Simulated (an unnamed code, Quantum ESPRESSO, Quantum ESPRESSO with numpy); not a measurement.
# Quantum ESPRESSO and the unnamed code on the carriers of Mg2SO (invented, alpha-NaFeO2 type), part 3 of 5

Aim: do two plane-wave programs agree on the gap, masses and deformation potentials of Mg2SO (invented, alpha-NaFeO2 type)?

Quantum ESPRESSO 7.5 and the unnamed code; DFT PBE, scalar-relativistic, plane waves, GBRV ultrasoft pseudopotentials (the session's first sound run).

So far, gap on the ground-state mesh (eV): step 2 (ground state, Quantum ESPRESSO) 0.966.

## Step 4: Effective masses, Quantum ESPRESSO

Central differences along 13 directions give the curvature at each extremum. Two step lengths are used, which the caption names.

bands.in

```
&control
  verbosity = 'high'
   calculation = 'bands'
   prefix = 'x'
   outdir = './tmp'
   pseudo_dir = './pseudo'
/
&system
  nbnd = 26
   ibrav = 0
   nat = 4
   ntyp = 3
   ecutwfc = 45.0
   ecutrho = 270.0
   occupations = 'fixed'
/
&electrons
  diago_full_acc = .true.
  diago_thr_init = 1.0d-9
   conv_thr = 1.0d-12
   mixing_beta = 0.7
   electron_maxstep = 100
/
ATOMIC_SPECIES
 O      15.9990  O.upf
 S      32.0600  S.upf
 Mg     24.3050  Mg.upf
CELL_PARAMETERS angstrom
     1.682589007    0.971443216    5.545207388
    -1.682589007    0.971443216    5.545207388
     0.000000000   -1.942886432    5.545207388
ATOMIC_POSITIONS crystal
 O      0.000000000   0.000000000   0.000000000
 S      0.500000000   0.500000000   0.500000000
 Mg     0.261461713   0.261461713   0.261461713
 Mg     0.738538287   0.738538287   0.738538287
K_POINTS crystal
 106
   0.000000000  0.000000000  0.000000000 1
   0.002142339 -0.002142339  0.000000000 1
   0.001236880  0.001236880 -0.002473760 1
   0.007060377  0.007060377  0.007060377 1
   0.002389469 -0.000640256 -0.001749212 1
   0.000640256 -0.002389469  0.001749212 1
   0.006507303  0.003477578  0.004992441 1
  -0.003477578 -0.006507303 -0.004992441 1
      [... 98 more points cut here ...]
```

On the command line:

```bash
$ OMP_NUM_THREADS=1 mpirun -n 4 pw.x -nk 4 -in bands.in > bands.out
```

Log:

```text
[banner, memory and clock lines left out]
Program PWSCF v.7.5

     Atomic positions and unit cell read from directory:
     ./tmp/x.save/

     Message from routine setup:
     using ibrav=0 with symmetry is DISCOURAGED, use correct ibrav instead

     G-vector sticks info

     bravais-lattice index     =            0
     lattice parameter (alat)  =      11.1035  a.u.
     unit-cell volume          =     366.9958 (a.u.)^3
     number of atoms/cell      =            4
     number of atomic types    =            3
     number of electrons       =        32.00
     number of Kohn-Sham states=           26
     kinetic-energy cutoff     =      45.0000  Ry
     charge density cutoff     =     270.0000  Ry
     Exchange-correlation=  SLA  PW   PBX  PBC
                           (   1   4   3   4   0   0   0)

     celldm(1)=  11.103509  celldm(2)=   0.000000  celldm(3)=   0.000000
     celldm(4)=   0.000000  celldm(5)=   0.000000  celldm(6)=   0.000000

     crystal axes: (cart. coord. in units of alat)
               a(1) = (   0.286363   0.165332   0.943749 )
               a(2) = (  -0.286363   0.165332   0.943749 )
               a(3) = (   0.000000  -0.330663   0.943749 )

     reciprocal axes: (cart. coord. in units 2 pi/alat)
               b(1) = (  1.746037  1.008075  0.353201 )
               b(2) = ( -1.746037  1.008075  0.353201 )
               b(3) = (  0.000000 -2.016149  0.353201 )

     PseudoPot. # 1 for O  read from file:
     ./pseudo/O.upf
     Pseudo is Ultrasoft + core correction, Zval =  6.0
     Using radial grid of  737 points,  5 beta functions with:
                l(1) =   0
                l(2) =   0
                l(3) =   1
                l(4) =   1
                l(5) =   2
     Q(r) pseudized with  8 coefficients,  rinner =    0.900   0.900   0.900
                                                       0.900   0.900

     PseudoPot. # 2 for S  read from file:
     ./pseudo/S.upf
     Pseudo is Ultrasoft + core correction, Zval =  6.0
     Using radial grid of  907 points,  6 beta functions with:
                l(1) =   0
                l(2) =   0
                l(3) =   1
                l(4) =   1
                l(5) =   2
                l(6) =   2
     Q(r) pseudized with  8 coefficients,  rinner =    1.300   1.300   1.300
                                                       1.300   1.300

     PseudoPot. # 3 for Mg read from file:
     ./pseudo/Mg.upf
     Pseudo is Ultrasoft, Zval = 10.0
     Using radial grid of  821 points,  7 beta functions with:
                l(1) =   0
                l(2) =   0
                l(3) =   0
                l(4) =   1
                l(5) =   1
                l(6) =   2
                l(7) =   2
     Q(r) pseudized with  8 coefficients,  rinner =    1.200   1.200   1.200
                                                       1.200   1.200

     atomic species   valence    mass     pseudopotential
     O                 6.00    15.99900     O ( 1.00)
     S                 6.00    32.06000     S ( 1.00)
     Mg               10.00    24.30500     Mg( 1.00)

     12 Sym. Ops., with inversion, found

   Cartesian axes

     site n.     atom                  positions (alat units)
         1        O      tau(   1) = (   0.0000000   0.0000000   0.0000000  )
         2        S      tau(   2) = (   0.0000000   0.0000000   1.4156232  )
         3        Mg     tau(   3) = (  -0.0000000   0.0000000   0.7402625  )
         4        Mg     tau(   4) = (  -0.0000000  -0.0000000   2.0909838  )

   Crystallographic axes

     site n.     atom                  positions (cryst. coord.)
         1        O      tau(   1) = (  0.0000000  0.0000000  0.0000000  )
         2        S      tau(   2) = (  0.5000000  0.5000000  0.5000000  )
         3        Mg     tau(   3) = (  0.2614617  0.2614617  0.2614617  )
         4        Mg     tau(   4) = (  0.7385383  0.7385383  0.7385383  )

     number of k points=   106
                       cart. coord. in units 2pi/alat
        k(    1) = (   0.0000000   0.0000000   0.0000000), wk =   0.0188679
        k(    2) = (   0.0074812   0.0000000  -0.0000000), wk =   0.0188679
        k(    3) = (   0.0000000   0.0074812   0.0000000), wk =   0.0188679
        k(    4) = (  -0.0000000   0.0000000   0.0074812), wk =   0.0188679
        k(    5) = (   0.0052900   0.0052900   0.0000000), wk =   0.0188679
        k(    6) = (   0.0052900  -0.0052900  -0.0000000), wk =   0.0188679
        [...]

                       cryst. coord.
        k(    1) = (   0.0000000   0.0000000   0.0000000), wk =   0.0188679
        k(    2) = (   0.0021423  -0.0021423  -0.0000000), wk =   0.0188679
        k(    3) = (   0.0012369   0.0012369  -0.0024738), wk =   0.0188679
        k(    4) = (   0.0070604   0.0070604   0.0070604), wk =   0.0188679
        k(    5) = (   0.0023895  -0.0006403  -0.0017492), wk =   0.0188679
        k(    6) = (   0.0006403  -0.0023895   0.0017492), wk =   0.0188679
        [...]

     Dense  grid:    27511 G-vectors     FFT dimensions: (  60,  60,  60)

     Smooth grid:    14985 G-vectors     FFT dimensions: (  48,  48,  48)

     Check: negative core charge=   -0.000002

     The potential is recalculated from file :
     ./tmp/x.save/charge-density

     Starting wfcs are   18 randomized atomic wfcs +    8 random wfcs

     Band Structure Calculation
     Davidson diagonalization with overlap

     Computing kpt #:     1  of    27 on this pool

     Computing kpt #:     2  of    27 on this pool

     Computing kpt #:     3  of    27 on this pool

     Computing kpt #:     4  of    27 on this pool

     Computing kpt #:     5  of    27 on this pool

     Computing kpt #:     6  of    27 on this pool

     Computing kpt #:     7  of    27 on this pool

     Computing kpt #:     8  of    27 on this pool

     Computing kpt #:     9  of    27 on this pool

     Computing kpt #:    10  of    27 on this pool

     Computing kpt #:    11  of    27 on this pool

     Computing kpt #:    12  of    27 on this pool

     Computing kpt #:    13  of    27 on this pool

     Computing kpt #:    14  of    27 on this pool

     Computing kpt #:    15  of    27 on this pool

     Computing kpt #:    16  of    27 on this pool

[...]
Computing kpt #:    20  of    27 on this pool

     Computing kpt #:    21  of    27 on this pool

     Computing kpt #:    22  of    27 on this pool

     Computing kpt #:    23  of    27 on this pool

     Computing kpt #:    24  of    27 on this pool

     Computing kpt #:    25  of    27 on this pool

     Computing kpt #:    26  of    27 on this pool

     Computing kpt #:    27  of    27 on this pool

     ethr =  1.00E-09,  avg # of iterations = 37.9

     End of band structure calculation

          k = 0.0000 0.0000 0.0000 (  1889 PWs)   bands (ev):

   -67.2844 -67.2817 -34.0750 -34.0487 -34.0449 -34.0449 -34.0402 -34.0402
   -10.0250  -5.1260   2.0341   5.1382   5.1382   6.4270   8.0189   8.0189
     8.9850  13.8852  16.2979  16.2979  17.3480  17.3937  17.3937  18.0867
    20.3968  21.1876

          k = 0.0075 0.0000-0.0000 (  1889 PWs)   bands (ev):

   -67.2844 -67.2817 -34.0750 -34.0487 -34.0449 -34.0449 -34.0402 -34.0402
   -10.0250  -5.1258   2.0343   5.1377   5.1381   6.4270   8.0176   8.0186
     8.9858  13.8863  16.2969  16.2985  17.3483  17.3917  17.3937  18.0869
    20.3986  21.1860

          k = 0.0000 0.0075 0.0000 (  1889 PWs)   bands (ev):

   -67.2844 -67.2817 -34.0750 -34.0487 -34.0449 -34.0449 -34.0402 -34.0402
   -10.0250  -5.1258   2.0343   5.1377   5.1381   6.4270   8.0176   8.0186
     8.9858  13.8863  16.2969  16.2985  17.3483  17.3917  17.3937  18.0869
    20.3986  21.1860

          k =-0.0000 0.0000 0.0075 (  1889 PWs)   bands (ev):

   -67.2844 -67.2817 -34.0750 -34.0487 -34.0449 -34.0449 -34.0402 -34.0402
   -10.0250  -5.1260   2.0345   5.1382   5.1382   6.4259   8.0188   8.0188
     8.9862  13.8853  16.2980  16.2980  17.3432  17.3940  17.3940  18.0902
    20.3977  21.1863

     [... levels at further points cut ...]
          k = 0.0162-0.0162-0.0162 (  1881 PWs)   bands (ev):

   -67.2844 -67.2817 -34.0749 -34.0487 -34.0449 -34.0449 -34.0402 -34.0402
   -10.0245  -5.1250   2.0376   5.1330   5.1376   6.4211   8.0075   8.0165
     8.9979  13.8955  16.2892  16.3031  17.3279  17.3765  17.3960  18.1055
    20.4183  21.1583

     XML data file, pseudopotentials, collected wavefunctions
```

This step gave:

```yaml
gap: 0.9662 eV
least_direct_gap_at_the_extrema: 0.9662 eV
```

Principal masses from central differences at 0.008 and 0.03 1/Å; none where several bands meet, where no mass tensor could be fitted or where the gap at the point is too small for a parabola; 0.04 and 0.08 1/Å away from Γ, extrapolated to zero step, since the plane-wave count jumps with k. Band extrema:

| band | point | k1 | k2 | k3 | valleys in the zone | degeneracy | E - E_VBM (eV) | direct gap there (eV) | m1 (m_e) | m2 (m_e) | m3 (m_e) | DOS mass of one valley (m_e) | conductivity mass (m_e) | non-parabolicity (1/eV) |
| --- | --- | --- | --- | --- | --- | --- | --- | --- | --- | --- | --- | --- | --- | --- |
| conduction | Γ | 0 | 0 | 0 | 1 | 1 | 0.9662 | 0.9662 | 0.212 | 0.304 | 0.304 | 0.27 | 0.266 | - |
| valence | Γ | 0 | 0 | 0 | 1 | 2 | 0 | 0.9662 | - | - | - | - | - | - |

Cartesian directions of the cell. Directional masses, by row:

| band | point | branch from the edge | offset from the edge (eV) | m along 100 (m_e) | m along 010 (m_e) | m along 001 (m_e) | m along 110 (m_e) | m along 101 (m_e) | m along 011 (m_e) | m along 111 (m_e) |
| --- | --- | --- | --- | --- | --- | --- | --- | --- | --- | --- |
| conduction | Γ | 1 | 0 | 0.304 | 0.304 | 0.212 | 0.304 | 0.25 | 0.25 | 0.265 |
| valence | Γ | 1 | 0 | 1.12 | 1.12 | 9.63 | 1.12 | 2.02 | 2.37 | 1.48 |
| valence | Γ | 2 | 0 | 0.199 | 0.199 | 9.63 | 0.199 | 0.39 | 0.38 | 0.3 |

The refined gap is 0.966 eV, within a few meV of the value on the ground-state mesh.

## Step 5: Transport from the interpolated bands, Quantum ESPRESSO

The bands are interpolated by star functions and summed on a fine mesh. With rigid bands and one relaxation time τ, the Seebeck coefficient is free of τ and the conductivities scale with it.

This step: DFT PBE, scalar-relativistic, plane waves, GBRV ultrasoft pseudopotentials (Quantum ESPRESSO with numpy post-processing).

This step gave:

| Item | Value |
| --- | --- |
| hole density-of-states mass at 300 K | 3.05 m_e, all valleys |
| electron density-of-states mass at 300 K | 0.274 m_e, all valleys; rough where light |
| gap used | 0.9662 eV |

Mean of the diagonal. Table of Seebeck coefficient by n-type doping:

| n-type doping (cm^-3) | 300 K (μV/K) | 600 K (μV/K) | 900 K (μV/K) |
| --- | --- | --- | --- |
| 1.0e17 | -523 | -615 | -347 |
| 1.0e18 | -327 | -420 | -450 |
| 3.0e18 | -237 | -327 | -379 |
| 1.0e19 | - | -229 | -281 |
| 3.0e19 | -84.2 | -149 | -196 |
| 1.0e20 | -41.6 | -81.3 | -116 |
| 3.0e20 | -21.2 | -43.6 | -64.8 |
| 1.0e21 | -11 | -22.4 | - |

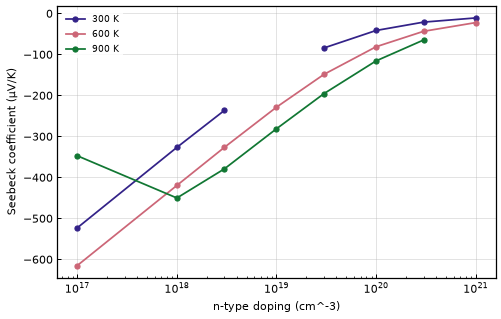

Seebeck coefficient, plotted against n-type doping.

Mean of the diagonal. The Seebeck coefficient by p-type doping:

| p-type doping (cm^-3) | 300 K (μV/K) | 600 K (μV/K) | 900 K (μV/K) |
| --- | --- | --- | --- |
| 1.0e17 | 815 | 653 | -193 |
| 1.0e18 | 616 | 681 | 204 |
| 3.0e18 | 522 | 589 | 348 |
| 1.0e19 | 418 | 486 | 472 |
| 3.0e19 | 324 | 392 | 423 |
| 1.0e20 | 223 | 288 | 326 |
| 3.0e20 | 134 | 195 | 233 |
| 1.0e21 | 54.1 | 100 | 134 |

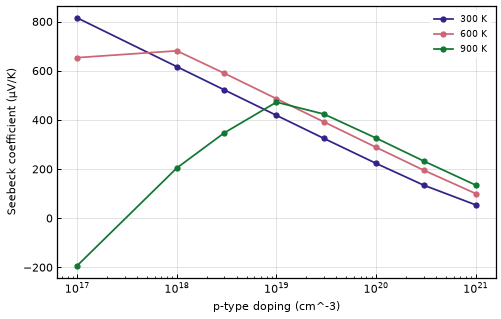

Seebeck coefficient against p-type doping.

The hot, lightly doped rows show conduction by both carriers. Its onset is set by the gap, which a semilocal level does not get right.

Settings: bands on 12×12×12 points, 1090 star functions (5 a point), sums on 81×81×81; no shift of the gap.

## Step 6: Deformation potentials, Quantum ESPRESSO

Levels of different cells share no zero. Differences between bands need none; single edges are taken against the potential at the nuclei and a deep semicore band.

Numbers from this step:

| Property | Result |
| --- | --- |
| modulus for uniform scaling (Voigt) | 98 GPa |
| conduction volume potential | -1.569 eV, from the deepest semicore band |
| valence volume potential | 0.188 eV, from the deepest semicore band |
| longitudinal constants | 165.2, 165.2, 205.5 GPa, along x, y and z of the run's Cartesian frame, ions relaxed |
| effective acoustic potentials | 1.68, 6.45 eV, electrons and holes, as the scattering model takes them: the volume part, with a shear part where a uniaxial potential or b and d were obtained; below cubic symmetry the r.m.s. over the strain directions that were run, each counted once |
| bulk modulus | 98 GPa |
| volume deformation potential of the gap | -1.758 eV, dE_gap/dlnV |
| pressure coefficient of the gap | 16.8 meV/GPa |

Central differences at +-0.01; hydro per unit volume strain; mean over a degenerate set; potential at the nuclei: smooth potential under a Gaussian of 0.2 Å, mean over atoms; neither reference gives absolute potentials. Deformation, by row:

| strain | band | point | kx (Å⁻¹) | ky (Å⁻¹) | kz (Å⁻¹) | dE/d(strain), from the electrostatic potential at the nuclei (eV) | the same from the deepest semicore band (eV) | lowest branch less the mean (eV) | highest branch less the mean (eV) |
| --- | --- | --- | --- | --- | --- | --- | --- | --- | --- |
| hydro | conduction | Γ | 0 | 0 | 0 | -2.755 | -1.569 | - | - |
| hydro | valence | Γ | 0 | 0 | 0 | -0.997 | 0.188 | 0 | 0 |
| xx | conduction | Γ | 0 | 0 | 0 | -2.548 | -1.368 | - | - |
| xx | valence | Γ | 0 | 0 | 0 | -4.518 | -3.337 | -4.537 | 4.537 |
| zz | conduction | Γ | 0 | 0 | 0 | -3.125 | -1.935 | - | - |
| zz | valence | Γ | 0 | 0 | 0 | 5.983 | 7.173 | 0 | 0 |

One per cent more volume, by uniform scaling, moves the gap of 0.97 eV by -18 meV.

(Part 3 of 5 ends here.)

[Launcher and loader lines and one remark on files are left out of these logs.]

[Logs are printed without paths, hosts, clocks, repeated set-up lines and the standing remarks that a program may print on its own settings, such as how far it seeks lower states.]

[Hosts, paths, dates, database ids (printed as entryN), source tags and the programs' standing remarks are cut or masked in the printed files.]
